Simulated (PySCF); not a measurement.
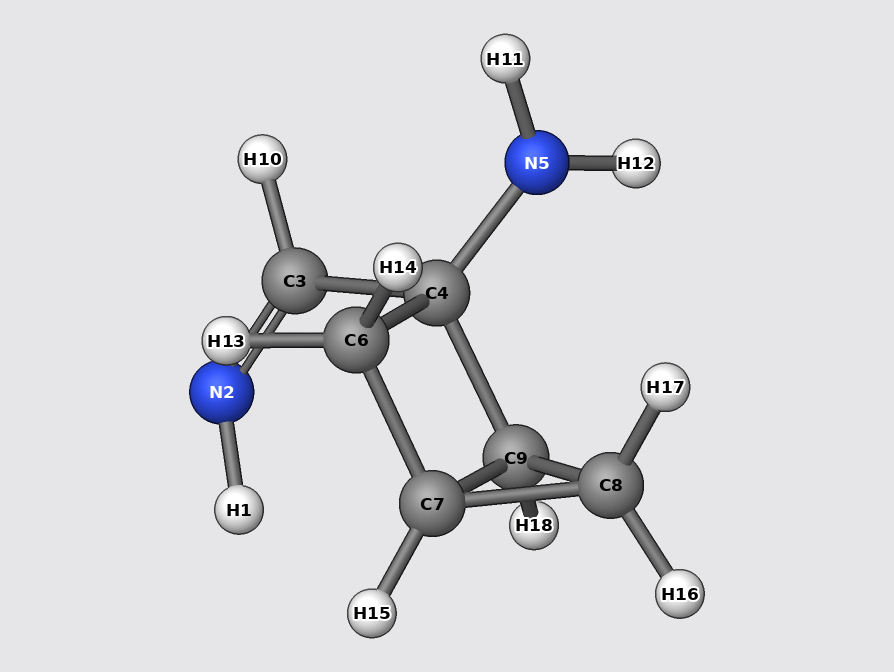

The questions are on Mulliken spin populations. Charge +1, doublet. The geometry was computed by an optimisation with GFN2-xTB. No frequency run is at hand to confirm it as a minimum. Method: UKS B3LYP, pcH-1 on C H N, non-relativistic (PySCF 2.14.0).

Give the Mulliken spin populations atom by atom.

| atom | value (e) |
| --- | --- |
| H1 | 0.01 |
| N2 | 0.34 |
| C3 | 0.02 |
| C4 | 0.03 |
| N5 | 0.42 |
| C6 | 0.06 |
| C7 | 0.03 |
| C8 | 0.01 |
| C9 | 0.04 |
| H10 | 0.05 |
| H11 | −0.01 |
| H12 | −0.01 |
| H13 | 0.00 |
| H14 | 0.01 |
| H15 | 0.01 |
| H16 | 0.00 |
| H17 | 0.00 |
| H18 | 0.00 |

Mulliken values depend strongly on the basis set.

The PySCF run behind this (18 atoms in its input) took 93 s on one thread of Arm Neoverse V1, with a peak memory of 0.97 GiB. The host was shared with other jobs, which can slow a run.
